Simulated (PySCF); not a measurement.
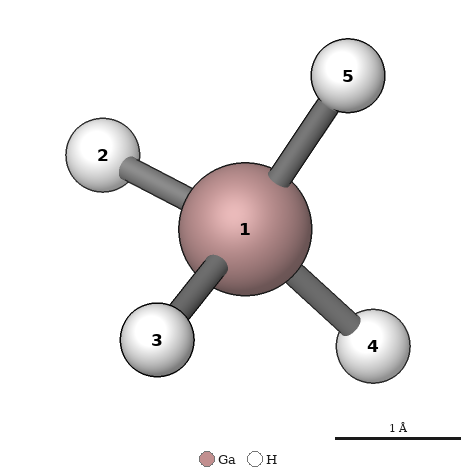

The view is orthographic, and the bar gives the scale. The species has charge −1 and is a spin singlet. The geometry was computed by an optimisation with PBE0/def2-TZVPD.

Reconstruct the coordinates (Å) as seen: x to the right, y up, z towards the viewer, origin at the mean of the atomic positions.

```xyz
5
GaH4
Ga   0.00   0.00   0.00
H   -1.14   0.59  -0.99
H   -0.70  -0.88   1.17
H    1.02  -0.94  -0.85
H    0.82   1.23   0.67
```

Timing: the run behind this (5 atoms in its input) needed 12 s on 4 threads (processor not recorded).
